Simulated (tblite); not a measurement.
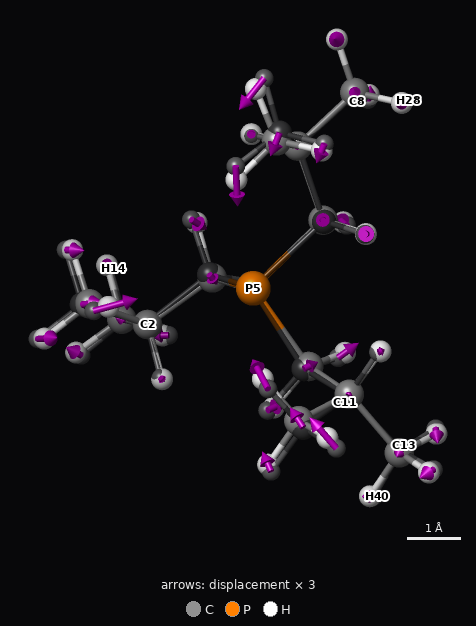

This is a relaxation of C12H27P. The starting structure is drawn faded, the final one solid; purple arrows show the displacements, 3 times their true length. The two geometries are superimposed by the best rigid fit.

The picture is a ball-and-stick view, seen from a free direction.

Computed with tblite, GFN2-xTB geometry optimisation, gas phase. 

Question: Atoms of which element are displaced furthest, and by how much?

Answer: Hydrogen: up to 0.30 Å, against 0.17 Å for carbon.

Question: Describe the change and its energy.

Answer: After 81 geometry steps the energy has fallen by 14.8 kJ/mol. The atom that moves furthest after the best rigid fit is an H atom (0.30 Å). By element the largest moves are H 0.30 Å, C 0.17 Å, P 0.02 Å. Among the contacts that change: C–C 1.547 → 1.525 Å, C–P 1.854 → 1.866 Å, C–H 1.083 → 1.095 Å, C–H 1.104 → 1.094 Å. Among the angles between lasting bonds that change: C–P–C 100.1° → 97.4°, C–C–C 108.2° → 110.6°. Cost: 1.6 s on 1 thread of Arm Neoverse V1, with other jobs on the host.
